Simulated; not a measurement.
# Calculations on SnH₃Cl₂F

### Relaxation

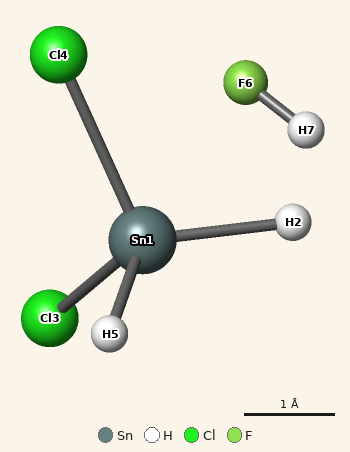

This is the input geometry for a relaxation of SnH3Cl2F. Style: ball-and-stick. Shown from a free direction.

The run was meant to prepare an end point of a later path (reaction) calculation, from a guessed geometry; whether the relaxed structure still is that end point isn't judged here.

These are results of an electronic-structure code, RKS r2SCAN-D4/def2-SVP, not measurements.

The input:
```yaml
crystal:
  periodic: [false, false, false]
  atoms:
    - { symbol: Sn, position_ang: [-0.120833, -0.182392, -0.079377] }
    - { symbol: H, position_ang: [-0.01829, -0.042587, 1.643452] }
    - { symbol: Cl, position_ang: [2.057863, -0.265584, -0.939579] }
    - { symbol: Cl, position_ang: [-1.237962, 1.683653, -0.948459] }
    - { symbol: H, position_ang: [-0.934277, -1.563584, -0.662462] }
    - { symbol: F, position_ang: [1.251557, 2.106866, 1.435272] }
    - { symbol: H, position_ang: [1.056942, 1.429927, 2.034254] }
basis:
  gaussian: { orbitals: def2-SVP }
hamiltonian:
  xc: r2scan
  dispersion: d4
relax:
  f_tol: 0.03
  max_steps: 50
```

Command:
```bash
dft run input.yaml --threads 2 --pin off --max-ram 3072MiB --backend cpu --events-out ev --progress --plain --runs-dir out
```

**Where does the relaxation end?**

The energy falls by 0.291 eV in 19 accepted moves (22 points after the start). The largest force component goes from 0.26 to 0.023 eV/Å. The line search rejected the trial steps at points 2, 7, 10 of the run, counted from 0. The largest move after the best rigid fit is that of H7, 1.22 Å. Largest moves by element: H 1.22 Å, Cl 0.61 Å, F 0.30 Å, Sn 0.24 Å. Among the contacts that change: Sn1–F6 3.069 → 2.964 Å, Sn1–Cl3 2.344 → 2.389 Å, Sn1–H2 1.732 → 1.697 Å, F6–H7 0.925 → 0.937 Å. Bond angles that change, for instance: Cl3–Sn1–H5 106.8° → 102.9°, H2–Sn1–H5 115.7° → 118.5°, H2–Sn1–Cl4 109.5° → 111.8°.

Step by step:

| step | E − E(0), eV | largest force component, eV/Å | note |
| --- | --- | --- | --- |
| 0 | 0.0000 | 0.2598 |  |
| 1 | -0.0121 | 1.0640 |  |
| 2 | 0.0259 | 2.3996 | rejected |
| 3 | -0.0312 | 0.7313 |  |
| 4 | -0.0440 | 0.8317 |  |
| 5 | -0.0669 | 0.1813 |  |
| 6 | -0.0865 | 0.2918 |  |
| 7 | 0.0253 | 2.5273 | rejected |
| 8 | -0.1008 | 0.2136 |  |
| 9 | -0.1142 | 0.2975 |  |
| 10 | -0.1138 | 1.4650 | rejected |
| 11 | -0.1279 | 0.0890 |  |
| 12 | -0.1419 | 0.1707 |  |
| 13 | -0.1579 | 0.8018 |  |
| 14 | -0.1727 | 1.7124 |  |
| 15 | -0.2154 | 1.6864 |  |
| 16 | -0.2715 | 0.4430 |  |
| 17 | -0.2726 | 0.4315 |  |
| 18 | -0.2825 | 0.2925 |  |
| 19 | -0.2851 | 0.1130 |  |
| 20 | -0.2851 | 0.1189 |  |
| 21 | -0.2878 | 0.1122 |  |
| 22 | -0.2907 | 0.0232 |  |

Final geometry:

```xyz
7

Sn   -0.2817   -0.2074    0.0920
H    -0.5202   -0.3218    1.7683
Cl    2.0558   -0.0399   -0.3696
Cl   -1.3040    1.6986   -0.8051
H    -0.7713   -1.5139   -0.8912
F     1.0906    1.9328    1.6159
H     1.7858    1.6180    1.0727
```

The end point in the same view:

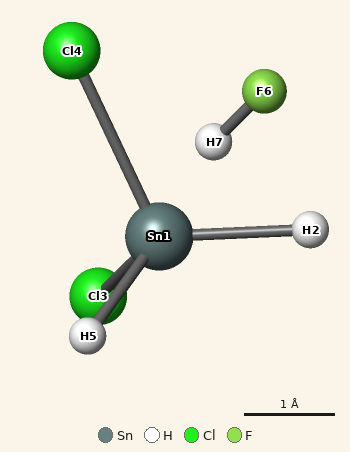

### Relaxation

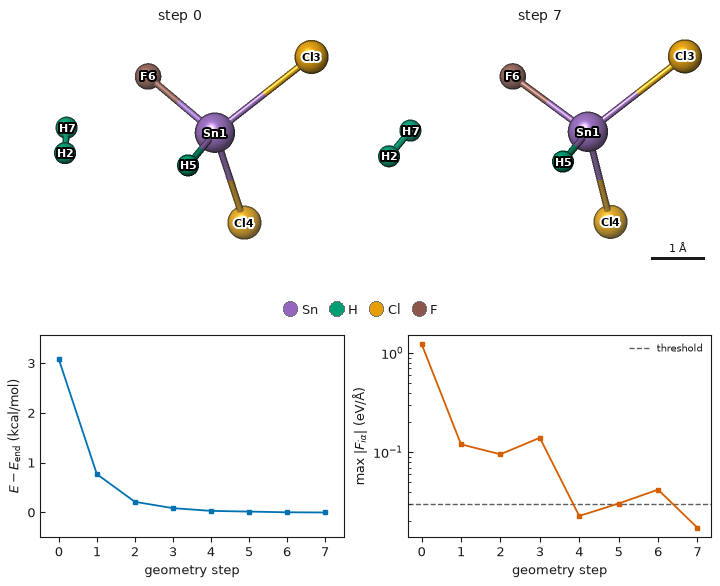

First and last geometry of a relaxation of SnH$_{3}$Cl$_{2}$F, with the history of the run. Style: ball-and-stick. Shown at a tilt.

The run was meant to prepare an end point of a later path (reaction) calculation, from a guessed geometry; whether the relaxed structure still is that end point isn't judged here.

All numbers below come from RKS r2SCAN-D4/def2-SVP. Set-up: no spin polarisation; force threshold 0.03 eV/Å; at most 50 steps.

Question: What do the curves and the structures tell?

Answer: It converged. H2 moves most after the best rigid fit: 0.69 Å. By element the largest moves are H 0.69 Å, Cl 0.28 Å, Sn 0.25 Å, F 0.18 Å. Some distances before and after: H2–H7 0.718 → 0.760 Å, Sn1–F6 1.900 → 1.932 Å, Sn1–H5 1.692 → 1.698 Å, Sn1–Cl3 2.335 → 2.329 Å. Bond angles that change, for instance: H5–Sn1–F6 116.0° → 109.9°, Cl3–Sn1–F6 102.9° → 105.2°. After 7 geometry steps the energy has fallen by 3.08 kcal/mol. Largest force component: 1.2 eV/Å at the start, 0.017 eV/Å at the end.

### Path

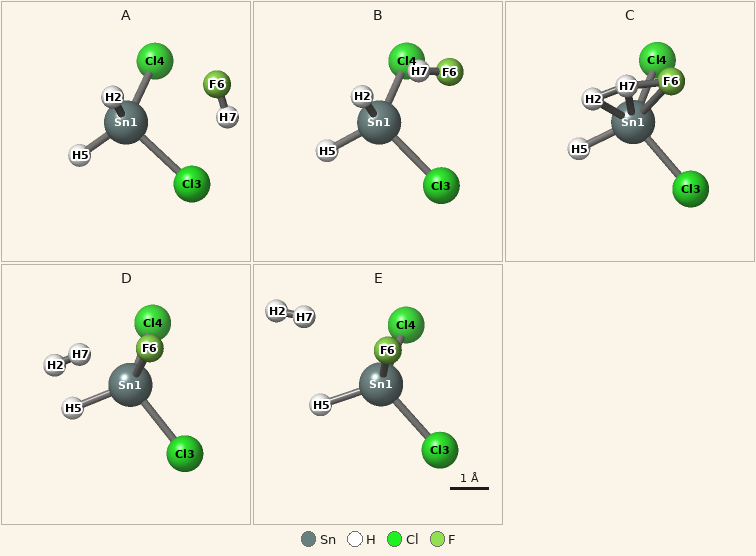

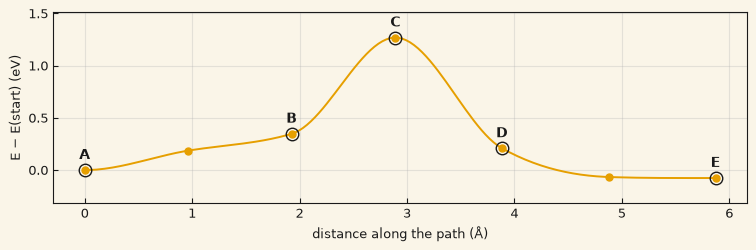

NEB run on SnH3Cl2F, made up at the start of SnH₂Cl₂ and HF. Images are numbered from 0 (start) to 6 (end). Frames A to E are images 0, 2, 3, 4, 6. The picture is a ball-and-stick view, seen at a tilt.

Method: RKS r2SCAN-D4/def2-SVP.

Input
```yaml
crystal:
  periodic: [false, false, false]
  atoms:
    - { symbol: Sn, position_ang: [-0.266697, -0.204937, 0.055883] }
    - { symbol: H, position_ang: [-0.562461, -0.362813, 1.719471] }
    - { symbol: Cl, position_ang: [2.084074, -0.008498, -0.319294] }
    - { symbol: Cl, position_ang: [-1.272978, 1.715011, -0.829367] }
    - { symbol: H, position_ang: [-0.710736, -1.490254, -0.975721] }
    - { symbol: F, position_ang: [1.033726, 1.906863, 1.679104] }
    - { symbol: H, position_ang: [1.750071, 1.610926, 1.153025] }
basis:
  gaussian: { orbitals: def2-SVP }
hamiltonian:
  xc: r2scan
  dispersion: d4
neb:
  order_check: false
  images: 5
  f_tol: 0.03
  max_iterations: 60
  final_atoms:
    - { symbol: Sn, position_ang: [0.48387763, 0.35980199, -0.58793937] }
    - { symbol: H, position_ang: [-0.58955676, 0.166476, 3.09730482] }
    - { symbol: Cl, position_ang: [2.19052182, 0.09404399, -2.14993978] }
    - { symbol: Cl, position_ang: [-1.12098057, 1.8073165, -1.45295826] }
    - { symbol: H, position_ang: [-0.15916537, -1.11571529, -0.04643639] }
    - { symbol: F, position_ang: [1.29140275, 1.30782271, 0.88974348] }
    - { symbol: H, position_ang: [-0.0411005, 0.54655209, 2.7333265] }
  initial_path:
    images:
      - { positions_ang: [[-0.266697, -0.204937, 0.055883], [-0.562461, -0.362813, 1.719471], [2.084074, -0.008498, -0.319294], [-1.272978, 1.715011, -0.829367], [-0.710736, -1.490254, -0.975721], [1.033726, 1.906863, 1.679104], [1.750071, 1.610926, 1.153025]] }
      - { positions_ang: [[-0.1665463, -0.13479999, 0.02664238], [-0.40282005, -0.26560047, 1.83080033], [2.1716602, 0.02663327, -0.44709023], [-1.21921008, 1.79950312, -0.82905186], [-0.71047986, -1.46481829, -0.88599793], [1.04943939, 1.84655272, 1.37808285], [1.3329557, 1.35882765, 1.40971546]] }
      - { positions_ang: [[-0.06639561, -0.06466299, -0.00259824], [-0.2431791, -0.16838794, 1.94212967], [2.25924641, 0.06176454, -0.57488646], [-1.16544215, 1.88399525, -0.82873673], [-0.71022373, -1.43938258, -0.79627487], [1.06515278, 1.78624243, 1.0770617], [0.9158404, 1.1067293, 1.66640591]] }
      - { positions_ang: [[0.03375509, 0.00547402, -0.03183886], [-0.08353816, -0.07117542, 2.053459], [2.34683261, 0.09689581, -0.70268268], [-1.11167423, 1.96848737, -0.82842159], [-0.70996759, -1.41394688, -0.7065518], [1.08086617, 1.72593215, 0.77604055], [0.4987251, 0.85463095, 1.92309637]] }
      - { positions_ang: [[0.18379594, 0.12358334, -0.21720569], [-0.25221102, 0.00804172, 2.40140761], [2.29472902, 0.0959452, -1.18510172], [-1.11477634, 1.91476375, -1.03660048], [-0.52636685, -1.31453635, -0.48651333], [1.15104503, 1.58656234, 0.81394153], [0.31878323, 0.751938, 2.19317308]] }
      - { positions_ang: [[0.33383678, 0.24169267, -0.40257253], [-0.42088389, 0.08725886, 2.74935622], [2.24262542, 0.0949946, -1.66752075], [-1.11787845, 1.86104012, -1.24477937], [-0.34276611, -1.21512582, -0.26647486], [1.22122389, 1.44719252, 0.8518425], [0.13884136, 0.64924504, 2.46324979]] }
      - { positions_ang: [[0.48387763, 0.35980199, -0.58793937], [-0.58955676, 0.166476, 3.09730482], [2.19052182, 0.09404399, -2.14993978], [-1.12098057, 1.8073165, -1.45295826], [-0.15916537, -1.11571529, -0.04643639], [1.29140275, 1.30782271, 0.88974348], [-0.0411005, 0.54655209, 2.7333265]] }
```

Launched with:
```bash
dft run input.yaml --threads 2 --pin off --max-ram 3072MiB --backend cpu --events-out ev --progress --plain --runs-dir out
```

> What happens along the path, and what is the barrier?

Breaking: F6–H7 (0.94 → 1.21 at the top → 2.40 Å), Sn1–H2 (1.70 → 2.02 at the top → 3.84 Å). Forming: H2–H7 (3.09 → 0.99 at the top → 0.76 Å), Sn1–F6 (2.96 → 2.15 at the top → 1.93 Å). The energy climbs by 1.27 eV to image 3 and then falls by 1.35 eV, so the end point sits at −0.08 eV. The band converged in 11 iterations. The largest component of the band force went from 88 to 0.029 eV/Å. The climbing image converged on the top of the path. Its vibrational analysis gives 2 imaginary modes over 30i cm⁻¹, so it isn't confirmed as a transition state.

Limits of the set-up: the start holds two separate molecules, 2.2 Å apart at their closest, whose relative position is a soft coordinate.

The run took 91 s on 2 threads of Intel(R) Xeon(R) 6975P-C (Granite Rapids) (shared host), peak memory 0.17 GiB.
